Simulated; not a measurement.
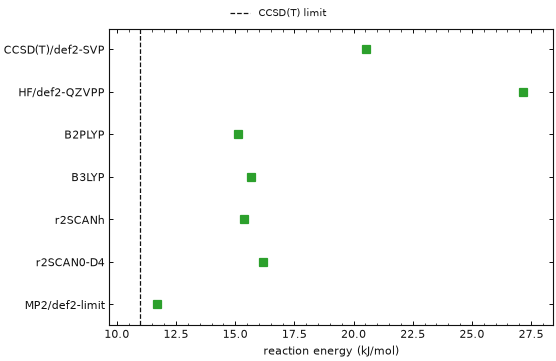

Electronic reaction energy of C₂H₆BCl (CB(C)Cl) + GeH₄ ([GeH4]) → CH₆BClGe (C[B](Cl)[GeH3]) + CH₄ (C) (SMILES in brackets) at several levels (functionals in def2-TZVPP unless a basis is named), isolated molecules at PBE0-D4 triple-zeta geometries, minima by their frequencies, no zero-point or thermal terms. The line is frozen-core CCSD(T) at the basis limit (MP2 extrapolated from triple and quadruple zeta, plus CCSD(T) less MP2 in a smaller set). B2PLYP holds a correlation term that converges slowly with the basis, so part of the distance to the limit is basis error. No dispersion term is added to B2PLYP, B3LYP and r2SCANh. The distance of CCSD(T)/def2-SVP to the limit includes basis error.

Q: What range do the values span, the line included?

A: From 11.0 kJ/mol (CCSD(T) limit) to 27.1 kJ/mol (HF/def2-QZVPP).

Q: What do zero-point energy and temperature add?

A: Zero-point change 3.7 kJ/mol; at 298.15 K and 1 bar the CCSD(T) limit plus thermal terms gives an enthalpy of reaction of 17.1 and a free energy of 10.8 kJ/mol (harmonic PBE0-D4 modes, ideal gas).

Note: no scalar relativity up to krypton; outer-core shells are correlated without core-valence functions, which makes the correlated values less sure.
